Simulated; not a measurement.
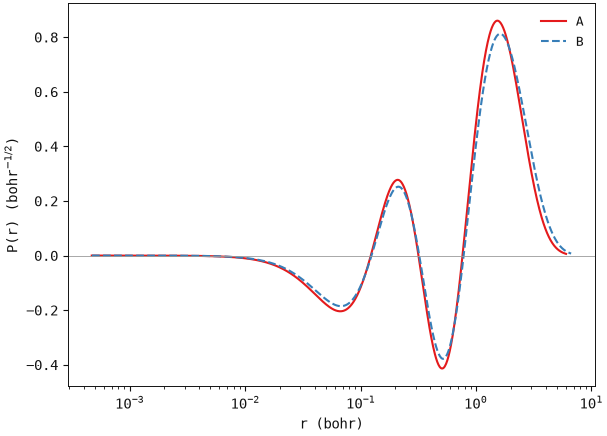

Two nuclei with the same 103 electrons, [Rn] 5f14 6d3 (6d3/2: 3), were computed: Bh⁴⁺; Sg³⁺. All numbers are computed, not measured: Dirac Kohn-Sham, LDA (Slater exchange, Perdew-Wang correlation), spin-unpolarised, spherical densities, point nucleus (the in-house radial solver).

The plot shows P(r) = r R(r) of the 6d3/2 orbital in both runs (large components where relativistic).

Assign A and B.

A is Bh⁴⁺ (⟨r⟩ = 1.78 bohr, eigenvalue −43.5 eV); B is Sg³⁺ (⟨r⟩ = 1.93 bohr, eigenvalue −30.1 eV). The larger nuclear charge pulls the orbital in.

Time and hardware: two timed runs behind this took 0.31 s of wall time each, on one thread (processor not recorded).
